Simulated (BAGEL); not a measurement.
# C2HCl2F (SMILES F/C(Cl)=C\Cl): HF/STO-3G (density fitting with qzvpp-jkfit)

What is the energy change on altering one bond length of C2HCl2F at HF/STO-3G (density fitting with qzvpp-jkfit)? 

Program for the calculation: BAGEL 1.2.2.

3 further runs of the same task are left out: 1 that didn't finish, 2 set aside as unsound or not needed.

### Step 1. Starting point

C2HCl2F has 6 atoms, charge 0, and is taken as a singlet. SMILES: `F/C(Cl)=C\Cl`. The shape is that of a GFN2-xTB optimisation.

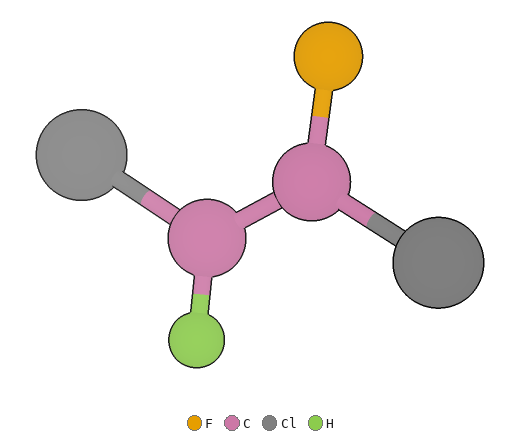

Viewed from a chosen angle; fluorine amber, carbon pink, chlorine grey, hydrogen green.

### Step 2. A single-point energy at HF/STO-3G (density fitting with qzvpp-jkfit)

Input file input.json:

```json
{ "bagel" : [

{
  "title" : "molecule",
  "basis" : "sto-3g",
  "df_basis" : "qzvpp-jkfit",
  "angstrom" : true,
  "geometry" : [
    { "atom" : "F", "xyz" : [       0.348850,      -1.453280,      -0.886360 ] },
    { "atom" : "C", "xyz" : [       0.270440,      -0.562230,       0.101120 ] },
    { "atom" : "Cl", "xyz" : [       0.956130,      -1.120330,       1.567750 ] },
    { "atom" : "C", "xyz" : [      -0.283340,       0.635940,      -0.041140 ] },
    { "atom" : "Cl", "xyz" : [      -0.962500,       1.168130,      -1.520210 ] },
    { "atom" : "H", "xyz" : [      -0.329590,       1.331780,       0.778840 ] }
  ]
},

{ "title" : "hf", "charge" : 0 },

{ "title" : "print", "file" : "orbitals.molden", "orbitals" : true }

]}
```

Command:

```bash
$ BAGEL_NUM_THREADS=1 BAGEL input.json > input.out
```

The program printed:

```text
* using 1 threads per process

  ===============================================================
  ===============================================================

  *** Geometry ***

  { "atom" : "F", "xyz" : [      0.659231,     -2.746301,     -1.674978 ] },
  { "atom" : "C", "xyz" : [      0.511058,     -1.062461,      0.191089 ] },
  { "atom" : "Cl", "xyz" : [      1.806824,     -2.117117,      2.962618 ] },
  { "atom" : "C", "xyz" : [     -0.535435,      1.201752,     -0.077743 ] },
  { "atom" : "Cl", "xyz" : [     -1.818861,      2.207446,     -2.872781 ] },
  { "atom" : "H", "xyz" : [     -0.622835,      2.516699,      1.471794 ] },

  Number of auxiliary basis functions:      501

  Since a DF basis is specified, we compute 2- and 3-index integrals:
    o Being stored without compression. Storage requirement is 0.005 GB

  Number of basis functions:       34
  Number of electrons      :       56

    * METHOD: MOLECULE                             0.15

  *** RHF ***

  === Nuclear Repulsion ===
   258.4809881437

      * DIIS with orbital gradients will be used.

  === RHF iteration (sto-3g) ===
      0      -1082.39993449          0.01760997           0.03
      1      -1082.51424386          0.00633257           0.03
      2      -1082.52789687          0.00107980           0.03
      3      -1082.52877553          0.00036415           0.03
      4      -1082.52884316          0.00010294           0.02
      5      -1082.52885140          0.00002269           0.03
      6      -1082.52885183          0.00000473           0.02
      7      -1082.52885185          0.00000102           0.03
      8      -1082.52885186          0.00000024           0.02
      9      -1082.52885186          0.00000008           0.02
     10      -1082.52885186          0.00000002           0.02
     11      -1082.52885186          0.00000001           0.02
    * SCF iteration converged.

    * Permanent dipole moment:
           (   -0.022779,    -0.154091,    -0.289346) a.u.

    * METHOD: HF                                   0.38

    * METHOD: PRINT                                0.00

  ===============================================================
```

Run time: 0.68 s. Hardware: 1 thread of Arm Neoverse V2, shared host; peak memory 0.083 GiB.

### Step 3. The distorted shape at the same level

Input file job.json:

```json
{ "bagel": [

{
  "title": "molecule",
  "basis": "sto-3g",
  "df_basis": "qzvpp-jkfit",
  "angstrom": "true",
  "geometry": [
    { "atom": "F", "xyz": [    0.625740,   -2.052365,   -0.815230 ] },
    { "atom": "C", "xyz": [    0.547330,   -1.161315,    0.172250 ] },
    { "atom": "Cl", "xyz": [    1.233020,   -1.719415,    1.638880 ] },
    { "atom": "C", "xyz": [   -0.283340,    0.635940,   -0.041140 ] },
    { "atom": "Cl", "xyz": [   -0.962500,    1.168130,   -1.520210 ] },
    { "atom": "H", "xyz": [   -0.329590,    1.331780,    0.778840 ] }
  ]
},
{ "title": "hf" },
{ "title": "print", "file": "orbitals.molden", "orbitals": "true" }

]}
```

Command:

```bash
$ BAGEL_NUM_THREADS=1 BAGEL job.json > job.out
```

The program printed:

```text
* using 1 threads per process

  ===============================================================
  ===============================================================

  *** Geometry ***

  { "atom" : "F", "xyz" : [      1.182477,     -3.878408,     -1.540561 ] },
  { "atom" : "C", "xyz" : [      1.034304,     -2.194567,      0.325505 ] },
  { "atom" : "Cl", "xyz" : [      2.330070,     -3.249223,      3.097034 ] },
  { "atom" : "C", "xyz" : [     -0.535435,      1.201752,     -0.077743 ] },
  { "atom" : "Cl", "xyz" : [     -1.818861,      2.207446,     -2.872781 ] },
  { "atom" : "H", "xyz" : [     -0.622835,      2.516699,      1.471794 ] },

  Number of auxiliary basis functions:      501

  Since a DF basis is specified, we compute 2- and 3-index integrals:
    o Being stored without compression. Storage requirement is 0.005 GB

  Number of basis functions:       34
  Number of electrons      :       56

    * METHOD: MOLECULE                             0.15

  *** RHF ***

  === Nuclear Repulsion ===
   234.2275433738

      * DIIS with orbital gradients will be used.

  === RHF iteration (sto-3g) ===
      0      -1082.12764796          0.02040122           0.03
      1      -1082.16303296          0.01927140           0.03
      2      -1082.26536192          0.00479986           0.03
      3      -1082.27279160          0.00087382           0.03
      4      -1082.27342961          0.00030211           0.03
      5      -1082.27351739          0.00023256           0.03
      6      -1082.27360602          0.00014388           0.03
      7      -1082.27365798          0.00006359           0.03
      8      -1082.27366666          0.00001867           0.03
      9      -1082.27366673          0.00000998           0.03
     10      -1082.27366683          0.00000173           0.03
     11      -1082.27366683          0.00000046           0.03
     12      -1082.27366683          0.00000024           0.03
     13      -1082.27366683          0.00000010           0.03
     14      -1082.27366683          0.00000005           0.03
     15      -1082.27366683          0.00000003           0.03
     16      -1082.27366683          0.00000002           0.03
     17      -1082.27366683          0.00000001           0.03
     18      -1082.27366683          0.00000000           0.03
    * SCF iteration converged.

    * Permanent dipole moment:
           (   -0.296821,     0.444226,    -0.352980) a.u.

    * METHOD: HF                                   0.58

    * METHOD: PRINT                                0.00

  ===============================================================
```

Wall time 0.89 s (1 thread of Arm Neoverse V2, shared host); peak memory 0.083 GiB.

### Step 4. Outcome

Level: HF/STO-3G (density fitting with qzvpp-jkfit).

```
                                                         quantity           value
                                        first shape: total energy  -1082.52885 Eh
                                       first shape: dipole moment          0.84 D
                                         first shape: HOMO energy        -8.72 eV
                                         first shape: LUMO energy         6.77 eV
                                       first shape: HOMO–LUMO gap        15.48 eV
                                    distorted shape: total energy  -1082.27367 Eh
                                   distorted shape: dipole moment          1.63 D
                                     distorted shape: HOMO energy        -5.38 eV
                                     distorted shape: LUMO energy         3.26 eV
                                   distorted shape: HOMO–LUMO gap         8.65 eV
energy change with the C2–C4 bond stretched from 1.328 to 1.991 Å        6.944 eV
```

With the C2–C4 bond stretched from 1.328 to 1.991 Å the energy rises by 6.94 eV (160 kcal/mol). The first shape isn't relaxed at this level, so the change isn't measured from a minimum. A restricted reference can't describe the breaking bond well at this length. The minimal basis adds a large error of its own.
